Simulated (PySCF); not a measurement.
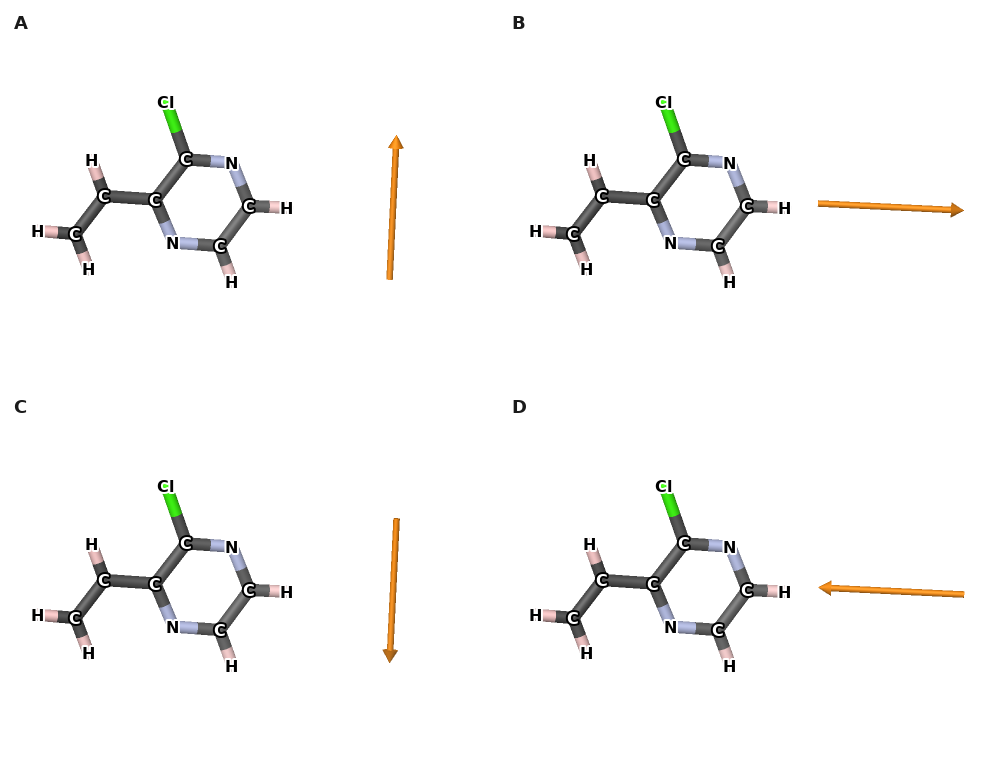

The same molecule four times, each with an arrow. Computed geometry: GFN2-xTB optimisation. No frequency run is at hand to confirm it as a minimum. Level of theory: PBE0/def2-SVPD, gas phase (PySCF 2.14.0).

Which arrow points along the dipole moment, from the negative to the positive end?

Answer. C. The dipole moment is 1.65 D.

Timing: the TDDFT PBE0/def2-SVPD run behind this (14 atoms in its input) needed 51 s (wall time) on one thread of Intel Xeon Platinum 8488C, with a peak memory of 0.95 GiB. The host was shared, so the time is rough.
